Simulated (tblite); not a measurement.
## C₈H₈OSi: geometry relaxation

The run: geometry relaxation of C₈H₈OSi, SMILES C=CC[SiH2]C#CC#CC=O. Method and program: GFN2-xTB geometry optimisation, gas phase (tblite 0.8.0).

It belongs to a series of runs on one base structure; here: H on Si replaced by allyl.

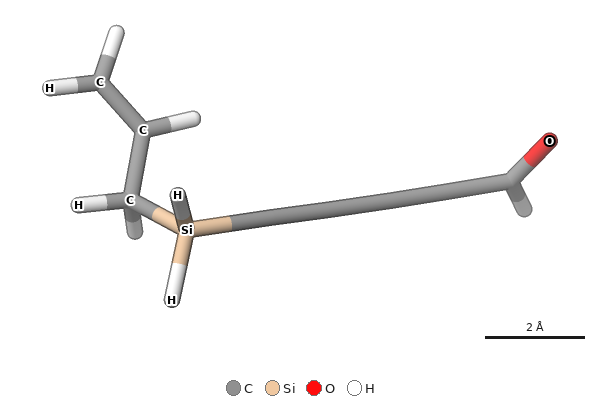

*The input geometry (stick view, seen at a tilt).*

Bond lengths as drawn: C–C 1.20 to 1.47 Å, C–H 1.08 to 1.13 Å, C–O 1.25 Å, C–Si 1.84 to 1.86 Å and H–Si 1.46 Å.

The input
```
{"job": {"kind": "relax", "xc": "GFN2-xTB", "basis": "xTB"}, "charge": 0, "multiplicity": 1}
C     -3.303100    -0.135300     1.276000
C     -2.295600     0.166600     0.470200
C     -2.343100     0.084700    -0.999500
Si    -1.092600    -1.115800    -1.671700
C      0.564500    -0.597100    -1.066900
C      1.642800    -0.230300    -0.686900
C      2.908500     0.222000    -0.219300
C      3.979400     0.623500     0.195200
C      5.237600     1.106000     0.694700
O      5.921600     0.455400     1.517900
H     -3.121500    -0.033600     2.350600
H     -4.281000    -0.453600     0.951400
H     -1.334300     0.483900     0.914300
H     -3.361400    -0.211600    -1.317900
H     -2.176400     1.110300    -1.451600
H     -1.351700    -2.487800    -1.232900
H     -1.184900    -1.064300    -3.131400
H      5.582200     2.083200     0.337200
```

The first line tells a small driver script what to run in tblite; the rest is the geometry in Å.

Hardware: 1 CPU thread, shared host.

Command:
```bash
OMP_NUM_THREADS=1 python <driver script> task.json out
```

What the program printed
```
step      E/eV     max force
  0    -729.20174    3.798
  1    -729.22703    4.498
  2    -729.44661    0.863
  3    -729.46003    0.828
  4    -729.48011    0.361
  5    -729.49225    0.734
  6    -729.49742    0.678
  7    -729.50376    0.249
  8    -729.51094    0.252
  9    -729.51483    0.311
 10    -729.51809    0.217
 11    -729.52103    0.145
 12    -729.52365    0.161
 13    -729.52541    0.119
 14    -729.52643    0.084
 15    -729.52737    0.077
 16    -729.52804    0.079
 17    -729.52853    0.055
 18    -729.52890    0.041
 19    -729.52921    0.041
 20    -729.52942    0.031
 21    -729.52956    0.031
 22    -729.52971    0.033
 23    -729.52988    0.041
 24    -729.53007    0.036
 25    -729.53025    0.032
 26    -729.53042    0.034
 27    -729.53061    0.042
 28    -729.53081    0.043
 29    -729.53100    0.038
 30    -729.53116    0.036
 31    -729.53133    0.037
 32    -729.53152    0.045
 33    -729.53171    0.034
 34    -729.53190    0.036
 35    -729.53211    0.041
 36    -729.53233    0.051
 37    -729.53256    0.042
 38    -729.53280    0.050
 39    -729.53309    0.051
 40    -729.53343    0.054
 41    -729.53374    0.055
 42    -729.53397    0.030
 43    -729.53415    0.037
 44    -729.53433    0.038
 45    -729.53457    0.052
 46    -729.53478    0.043
 47    -729.53493    0.028
 48    -729.53504    0.029
 49    -729.53518    0.039
 50    -729.53537    0.052
 51    -729.53555    0.045
 52    -729.53566    0.027
 53    -729.53573    0.024
 54    -729.53581    0.032
 55    -729.53590    0.035
 56    -729.53599    0.029
 57    -729.53606    0.023
 58    -729.53613    0.023
 59    -729.53620    0.024
 60    -729.53626    0.017
 61    -729.53630    0.011
 62    -729.53632    0.010
```

Trajectory as extended XYZ (Å, eV, eV/Å), 12 of the 63 frames kept, from step=0 to step=62
```
18
Properties=species:S:1:pos:R:3:forces:R:3 step=0 energy=-729.20174
C    -3.3031   -0.1353    1.2760    0.6240   0.2520   0.6520
C    -2.2956    0.1666    0.4702    0.1320   0.1710   0.6360
C    -2.3431    0.0847   -0.9995   -0.9590   1.3700  -0.5280
Si   -1.0926   -1.1158   -1.6717    0.2040  -0.7830  -0.5840
C     0.5645   -0.5971   -1.0669   -0.7000  -0.2550  -0.3400
C     1.6428   -0.2303   -0.6869    3.3830   1.2040   1.2370
C     2.9085    0.2220   -0.2193   -1.8570  -0.6770  -0.6370
C     3.9794    0.6235    0.1952    0.2280   0.3430  -0.0550
C     5.2376    1.1060    0.6947    1.0370  -2.2270   2.0260
O     5.9216    0.4554    1.5179   -1.6470   1.6630  -2.0570
H    -3.1215   -0.0336    2.3506   -0.4230  -0.1830  -0.4250
H    -4.2810   -0.4536    0.9514    0.1540   0.0330  -0.0250
H    -1.3343    0.4839    0.9143   -0.5760  -0.1550  -0.3400
H    -3.3614   -0.2116   -1.3179    0.3960   0.1100   0.1260
H    -2.1764    1.1103   -1.4516   -0.0520  -0.9030   0.4630
H    -1.3517   -2.4878   -1.2329    0.0380  -0.0390   0.1200
H    -1.1849   -1.0643   -3.1314    0.1790   0.0370  -0.1260
H     5.5822    2.0832    0.3372   -0.1600   0.0410  -0.1460
18
Properties=species:S:1:pos:R:3:forces:R:3 step=6 energy=-729.49742
C    -3.2842   -0.1251    1.3017   -0.0840  -0.0030   0.0170
C    -2.3034    0.1852    0.4775    0.0590  -0.0430   0.0260
C    -2.3614    0.1032   -1.0030    0.0410  -0.0160  -0.0160
Si   -1.0642   -1.1293   -1.6849   -0.1030  -0.0590  -0.0690
C     0.6062   -0.5861   -1.0680    0.2310   0.0740   0.0100
C     1.6956   -0.2054   -0.6686   -0.4160  -0.1170  -0.1730
C     2.8983    0.2196   -0.2151   -0.6070  -0.2210  -0.2060
C     3.9636    0.6350    0.1810    0.5420   0.1750   0.2440
C     5.2113    1.0681    0.7039    0.0480   0.0510  -0.0150
O     5.8931    0.4662    1.4914    0.0090  -0.1920   0.1180
H    -3.1593   -0.0528    2.3651   -0.0380  -0.0240   0.1340
H    -4.2502   -0.4445    0.9525   -0.0670  -0.0290  -0.0430
H    -1.3533    0.4858    0.8909    0.1540   0.1370  -0.0050
H    -3.3616   -0.2002   -1.3158    0.0070   0.0030  -0.0250
H    -2.1736    1.0914   -1.4319    0.0340  -0.0210   0.0230
H    -1.3459   -2.4973   -1.2152    0.1080   0.1510   0.0150
H    -1.1563   -1.0614   -3.1554    0.1900   0.0030   0.1150
H     5.5366    2.0539    0.3233   -0.1050   0.1310  -0.1490
18
Properties=species:S:1:pos:R:3:forces:R:3 step=11 energy=-729.52103
C    -3.2844   -0.1210    1.3146    0.0650  -0.0210  -0.0910
C    -2.2961    0.1845    0.4904   -0.0560  -0.0160   0.0500
C    -2.3592    0.0984   -0.9954    0.0070   0.0280   0.0290
Si   -1.0658   -1.1285   -1.6913   -0.0300   0.0350   0.0330
C     0.6057   -0.5877   -1.0927   -0.0220   0.0260  -0.0150
C     1.6827   -0.2008   -0.6786   -0.0460  -0.0120  -0.0280
C     2.8825    0.2178   -0.2137   -0.0730  -0.0140  -0.0410
C     3.9546    0.6297    0.1849   -0.0170  -0.0580   0.0450
C     5.2045    1.0599    0.7039   -0.0820   0.0170  -0.0520
O     5.8794    0.4477    1.4919    0.0190   0.1080  -0.0600
H    -3.1853   -0.0654    2.3865    0.0280   0.0380  -0.0640
H    -4.2451   -0.4454    0.9459    0.0170  -0.0170  -0.0030
H    -1.3398    0.5133    0.8787   -0.0240   0.0130   0.0570
H    -3.3598   -0.1943   -1.3190    0.0150  -0.0090   0.0400
H    -2.1624    1.0857   -1.4209    0.0270   0.0130   0.0180
H    -1.3209   -2.4817   -1.1988    0.0270  -0.0430   0.0340
H    -1.0991   -1.0593   -3.1543    0.0740   0.0030  -0.0370
H     5.4997    2.0536    0.2972    0.0690  -0.0920   0.0880
18
Properties=species:S:1:pos:R:3:forces:R:3 step=17 energy=-729.52853
C    -3.2815   -0.1272    1.3107   -0.0040   0.0120  -0.0110
C    -2.2927    0.1885    0.4937    0.0120  -0.0250   0.0150
C    -2.3542    0.1019   -0.9919   -0.0030   0.0170   0.0330
Si   -1.0716   -1.1311   -1.6938   -0.0280   0.0090   0.0030
C     0.5936   -0.5810   -1.1052   -0.0140   0.0100   0.0110
C     1.6700   -0.2008   -0.6880    0.0290   0.0170   0.0070
C     2.8674    0.2168   -0.2212    0.0490   0.0200   0.0150
C     3.9395    0.6145    0.1932   -0.0170  -0.0040   0.0010
C     5.1904    1.0554    0.6995    0.0150  -0.0110   0.0120
O     5.8809    0.4571    1.4845   -0.0070  -0.0210   0.0080
H    -3.1860   -0.0597    2.3817    0.0070   0.0090  -0.0370
H    -4.2399   -0.4547    0.9392    0.0210  -0.0320   0.0010
H    -1.3434    0.5253    0.8927   -0.0160   0.0070   0.0120
H    -3.3575   -0.1909   -1.3070    0.0120   0.0270   0.0040
H    -2.1526    1.0905   -1.4117    0.0020  -0.0050  -0.0180
H    -1.3054   -2.4834   -1.1857   -0.0090  -0.0250   0.0010
H    -1.0609   -1.0585   -3.1577   -0.0060  -0.0160  -0.0230
H     5.4952    2.0436    0.2963   -0.0420   0.0090  -0.0350
18
Properties=species:S:1:pos:R:3:forces:R:3 step=23 energy=-729.52988
C    -3.2816   -0.1287    1.3068    0.0150  -0.0130   0.0120
C    -2.2891    0.1879    0.4954   -0.0100   0.0270  -0.0080
C    -2.3508    0.1052   -0.9896    0.0040  -0.0030  -0.0120
Si   -1.0740   -1.1317   -1.6936    0.0120  -0.0150  -0.0120
C     0.5894   -0.5744   -1.1021   -0.0170  -0.0080  -0.0050
C     1.6691   -0.1970   -0.6901    0.0050   0.0080   0.0080
C     2.8668    0.2185   -0.2228    0.0160   0.0090   0.0120
C     3.9377    0.6106    0.1991   -0.0350  -0.0170  -0.0140
C     5.1887    1.0526    0.7002    0.0030  -0.0140   0.0110
O     5.8822    0.4570    1.4843    0.0130   0.0060   0.0040
H    -3.1843   -0.0548    2.3761   -0.0190  -0.0080   0.0150
H    -4.2351   -0.4697    0.9358    0.0170  -0.0090  -0.0030
H    -1.3456    0.5314    0.9020   -0.0070   0.0060  -0.0130
H    -3.3561   -0.1809   -1.3023   -0.0010   0.0030  -0.0050
H    -2.1476    1.0917   -1.4134    0.0180   0.0080   0.0080
H    -1.3058   -2.4866   -1.1853   -0.0050   0.0160  -0.0080
H    -1.0571   -1.0650   -3.1601   -0.0130  -0.0110   0.0210
H     5.4842    2.0402    0.2889    0.0050   0.0140  -0.0090
18
Properties=species:S:1:pos:R:3:forces:R:3 step=28 energy=-729.53081
C    -3.2765   -0.1356    1.3072   -0.0110   0.0040  -0.0070
C    -2.2884    0.1949    0.4959    0.0050  -0.0130   0.0060
C    -2.3468    0.1093   -0.9893   -0.0040   0.0130   0.0020
Si   -1.0746   -1.1325   -1.6930   -0.0190   0.0010   0.0110
C     0.5851   -0.5707   -1.0998    0.0200  -0.0020  -0.0050
C     1.6648   -0.1908   -0.6904   -0.0160  -0.0120   0.0060
C     2.8629    0.2210   -0.2219   -0.0250  -0.0050  -0.0020
C     3.9350    0.6020    0.2051    0.0390   0.0100   0.0160
C     5.1869    1.0486    0.7008    0.0020   0.0150  -0.0120
O     5.8878    0.4613    1.4843    0.0000   0.0070  -0.0020
H    -3.1918   -0.0556    2.3773    0.0190  -0.0150  -0.0010
H    -4.2229   -0.4896    0.9315   -0.0100  -0.0110  -0.0080
H    -1.3477    0.5448    0.9020    0.0060   0.0310  -0.0020
H    -3.3536   -0.1692   -1.3036    0.0030  -0.0010  -0.0120
H    -2.1336    1.0941   -1.4125    0.0030   0.0110   0.0050
H    -1.3096   -2.4851   -1.1879   -0.0090  -0.0280   0.0220
H    -1.0607   -1.0772   -3.1574   -0.0080   0.0080  -0.0260
H     5.4749    2.0367    0.2811    0.0050  -0.0140   0.0100
18
Properties=species:S:1:pos:R:3:forces:R:3 step=34 energy=-729.53190
C    -3.2733   -0.1437    1.3046    0.0190  -0.0150  -0.0110
C    -2.2871    0.2017    0.4962   -0.0110   0.0120  -0.0160
C    -2.3421    0.1177   -0.9899    0.0080   0.0000   0.0050
Si   -1.0788   -1.1377   -1.6909   -0.0050   0.0160   0.0090
C     0.5835   -0.5722   -1.1020    0.0010  -0.0160  -0.0020
C     1.6590   -0.1890   -0.6836    0.0000  -0.0110  -0.0020
C     2.8579    0.2241   -0.2160    0.0020  -0.0100   0.0080
C     3.9346    0.5939    0.2110   -0.0080   0.0070  -0.0010
C     5.1874    1.0468    0.6997    0.0010   0.0050   0.0010
O     5.8955    0.4692    1.4839   -0.0130  -0.0140  -0.0020
H    -3.1901   -0.0664    2.3757    0.0020  -0.0100  -0.0250
H    -4.2120   -0.5161    0.9241    0.0230   0.0070   0.0140
H    -1.3527    0.5736    0.9005   -0.0350  -0.0070   0.0040
H    -3.3492   -0.1539   -1.3110    0.0170   0.0110   0.0080
H    -2.1183    1.1024   -1.4086   -0.0030  -0.0140  -0.0070
H    -1.3196   -2.4907   -1.1810    0.0040   0.0280   0.0070
H    -1.0739   -1.0864   -3.1581    0.0010   0.0030   0.0210
H     5.4706    2.0330    0.2746   -0.0020   0.0090  -0.0120
18
Properties=species:S:1:pos:R:3:forces:R:3 step=39 energy=-729.53309
C    -3.2641   -0.1611    1.2968   -0.0120  -0.0030   0.0150
C    -2.2877    0.2152    0.4921    0.0000   0.0070   0.0170
C    -2.3332    0.1303   -0.9916   -0.0170   0.0270  -0.0130
Si   -1.0828   -1.1386   -1.6845    0.0120  -0.0040  -0.0090
C     0.5842   -0.5810   -1.1053   -0.0050  -0.0050   0.0160
C     1.6532   -0.1930   -0.6752    0.0200  -0.0110   0.0010
C     2.8504    0.2214   -0.2047    0.0180  -0.0140  -0.0020
C     3.9297    0.5882    0.2184   -0.0240   0.0160  -0.0090
C     5.1846    1.0462    0.6969   -0.0090  -0.0060   0.0010
O     5.8974    0.4742    1.4809   -0.0050   0.0030  -0.0040
H    -3.1834   -0.0852    2.3667    0.0040  -0.0010   0.0300
H    -4.1936   -0.5523    0.9171   -0.0150  -0.0280  -0.0180
H    -1.3691    0.6124    0.9038    0.0310  -0.0020   0.0060
H    -3.3402   -0.1297   -1.3180   -0.0270  -0.0190  -0.0090
H    -2.0983    1.1108   -1.4094    0.0170   0.0340  -0.0340
H    -1.3307   -2.4851   -1.1652   -0.0020   0.0050   0.0170
H    -1.0881   -1.0957   -3.1505    0.0080   0.0010  -0.0060
H     5.4628    2.0295    0.2610    0.0070  -0.0010   0.0010
18
Properties=species:S:1:pos:R:3:forces:R:3 step=45 energy=-729.53457
C    -3.2573   -0.1770    1.2924    0.0160  -0.0030  -0.0190
C    -2.2906    0.2321    0.4900    0.0040  -0.0110  -0.0110
C    -2.3297    0.1502   -0.9959   -0.0010  -0.0050  -0.0020
Si   -1.0865   -1.1363   -1.6788   -0.0350   0.0210   0.0210
C     0.5843   -0.5938   -1.1007    0.0070   0.0100   0.0160
C     1.6530   -0.2079   -0.6682   -0.0140  -0.0130  -0.0100
C     2.8480    0.2085   -0.1965   -0.0170  -0.0110  -0.0170
C     3.9213    0.5946    0.2229    0.0480   0.0040   0.0200
C     5.1801    1.0482    0.6937    0.0040   0.0230  -0.0110
O     5.8941    0.4768    1.4770   -0.0100   0.0000   0.0000
H    -3.1761   -0.1085    2.3640   -0.0080  -0.0020  -0.0130
H    -4.1755   -0.5932    0.9084    0.0180   0.0030   0.0050
H    -1.3791    0.6440    0.9058   -0.0090   0.0010  -0.0100
H    -3.3363   -0.1096   -1.3278    0.0080   0.0170   0.0040
H    -2.0816    1.1259   -1.4215   -0.0200  -0.0140   0.0220
H    -1.3426   -2.4733   -1.1403   -0.0120  -0.0060   0.0040
H    -1.0963   -1.1017   -3.1446    0.0140  -0.0080  -0.0080
H     5.4617    2.0273    0.2494    0.0080  -0.0070   0.0100
18
Properties=species:S:1:pos:R:3:forces:R:3 step=51 energy=-729.53555
C    -3.2434   -0.1987    1.2830   -0.0140  -0.0010   0.0150
C    -2.2895    0.2452    0.4847   -0.0060   0.0110   0.0010
C    -2.3273    0.1694   -1.0009   -0.0020   0.0010   0.0080
Si   -1.0967   -1.1337   -1.6690    0.0210  -0.0070  -0.0050
C     0.5780   -0.6005   -1.0886   -0.0080  -0.0050  -0.0010
C     1.6522   -0.2232   -0.6620    0.0050   0.0090   0.0060
C     2.8479    0.1966   -0.1929    0.0150   0.0050   0.0040
C     3.9175    0.5931    0.2282   -0.0230  -0.0030  -0.0390
C     5.1778    1.0522    0.6899    0.0030  -0.0190   0.0090
O     5.8920    0.4837    1.4754    0.0100   0.0050   0.0130
H    -3.1719   -0.1313    2.3548    0.0160  -0.0030   0.0040
H    -4.1464   -0.6418    0.8954   -0.0090  -0.0070  -0.0150
H    -1.3926    0.6843    0.9034    0.0040  -0.0010  -0.0080
H    -3.3353   -0.0773   -1.3367   -0.0040  -0.0040   0.0030
H    -2.0682    1.1432   -1.4210   -0.0020   0.0070  -0.0030
H    -1.3657   -2.4635   -1.1163   -0.0120   0.0110  -0.0030
H    -1.0997   -1.1174   -3.1363    0.0130  -0.0040   0.0130
H     5.4625    2.0260    0.2383   -0.0070   0.0050  -0.0010
18
Properties=species:S:1:pos:R:3:forces:R:3 step=56 energy=-729.53599
C    -3.2431   -0.2020    1.2825    0.0090   0.0080  -0.0110
C    -2.2915    0.2470    0.4839   -0.0020  -0.0010   0.0020
C    -2.3305    0.1723   -1.0014    0.0020   0.0030  -0.0070
Si   -1.0971   -1.1313   -1.6658   -0.0070   0.0010   0.0020
C     0.5773   -0.6026   -1.0827    0.0040   0.0000   0.0040
C     1.6539   -0.2265   -0.6611   -0.0040   0.0080   0.0000
C     2.8510    0.1924   -0.1953   -0.0040   0.0040  -0.0050
C     3.9209    0.5950    0.2181    0.0210  -0.0180   0.0070
C     5.1788    1.0522    0.6893    0.0000   0.0080  -0.0080
O     5.8890    0.4850    1.4793   -0.0120   0.0000  -0.0010
H    -3.1673   -0.1367    2.3543   -0.0090  -0.0110  -0.0040
H    -4.1444   -0.6465    0.8906    0.0060   0.0030   0.0200
H    -1.3928    0.6866    0.8984   -0.0080   0.0000   0.0130
H    -3.3384   -0.0754   -1.3366    0.0020  -0.0060  -0.0020
H    -2.0730    1.1473   -1.4202    0.0000   0.0000  -0.0100
H    -1.3761   -2.4577   -1.1118   -0.0080  -0.0020   0.0020
H    -1.0900   -1.1200   -3.1322    0.0060   0.0010  -0.0030
H     5.4643    2.0272    0.2400    0.0020   0.0020   0.0030
18
Properties=species:S:1:pos:R:3:forces:R:3 step=62 energy=-729.53632
C    -3.2388   -0.2090    1.2790    0.0010  -0.0090   0.0040
C    -2.2927    0.2538    0.4819    0.0000   0.0000  -0.0010
C    -2.3297    0.1807   -1.0038    0.0010  -0.0020   0.0010
Si   -1.0998   -1.1301   -1.6612   -0.0040   0.0020   0.0020
C     0.5753   -0.6056   -1.0759   -0.0010   0.0020   0.0040
C     1.6523   -0.2265   -0.6581    0.0000  -0.0030  -0.0030
C     2.8516    0.1907   -0.1966   -0.0020   0.0020  -0.0050
C     3.9255    0.5874    0.2121    0.0040   0.0050   0.0010
C     5.1792    1.0519    0.6867    0.0010  -0.0010   0.0010
O     5.8862    0.4896    1.4830    0.0050   0.0020   0.0030
H    -3.1638   -0.1496    2.3510    0.0020   0.0030   0.0040
H    -4.1347   -0.6643    0.8885   -0.0060   0.0020  -0.0020
H    -1.4000    0.7014    0.9005   -0.0010   0.0050   0.0000
H    -3.3374   -0.0672   -1.3397    0.0040   0.0010  -0.0040
H    -2.0697    1.1543   -1.4243   -0.0020  -0.0050  -0.0030
H    -1.3922   -2.4522   -1.1033    0.0000  -0.0010   0.0020
H    -1.0833   -1.1263   -3.1277    0.0000   0.0040  -0.0020
H     5.4633    2.0274    0.2373   -0.0020  -0.0060   0.0000
```

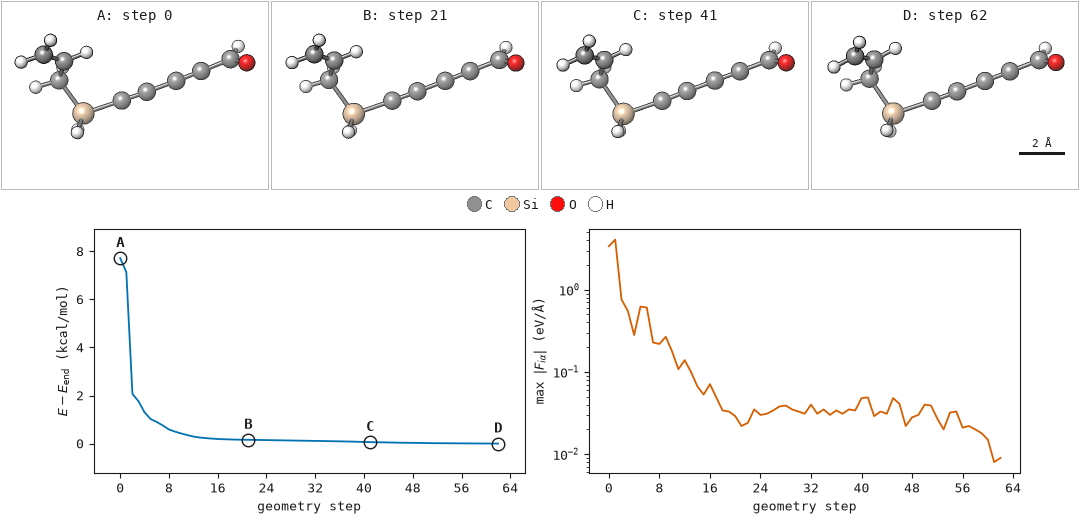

*Frames of the relaxation (ball-and-stick view, seen at a tilt) above the curves, on which the letters mark them (steps are counted from 0).*

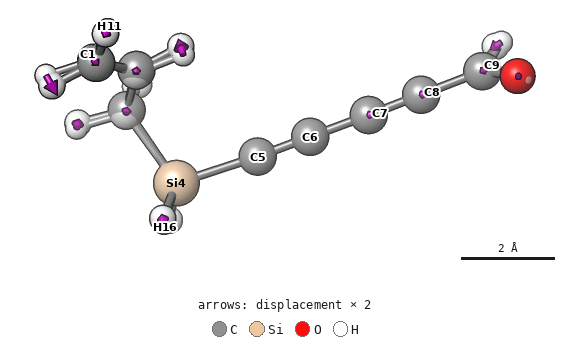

*Start (faint) and end (solid) with the displacements as pink arrows, magnified 2 times (ball-and-stick view, seen at a tilt). The two geometries are laid on each other by the best rigid fit.*

The largest move after the best rigid fit is that of H12, 0.26 Å. By element the largest moves are H 0.26 Å, C 0.10 Å, O 0.06 Å, Si 0.02 Å. Distances before and after: C6–C7 1.423 → 1.351 Å, C3–Si4 1.859 → 1.914 Å, C9–O10 1.253 → 1.204 Å, C3–H15 1.133 → 1.092 Å. Among the angles that change: C2–C1–H11 116.7° → 122.1°, C8–C9–H18 117.5° → 112.2°, C5–Si4–H17 112.0° → 107.8°. The energy falls by 7.72 kcal/mol in 62 geometry steps. The largest force component goes from 3.4 to 0.009 eV/Å. (Atoms are counted from 1 in the order of the input.)

Results in brief

- outcome: converged
- total energy: −729.5363 eV
- wall time: 0.55 s
- peak memory: 0.18 GiB

Hardware: one thread of Arm Neoverse V1. The machine was shared with other jobs.
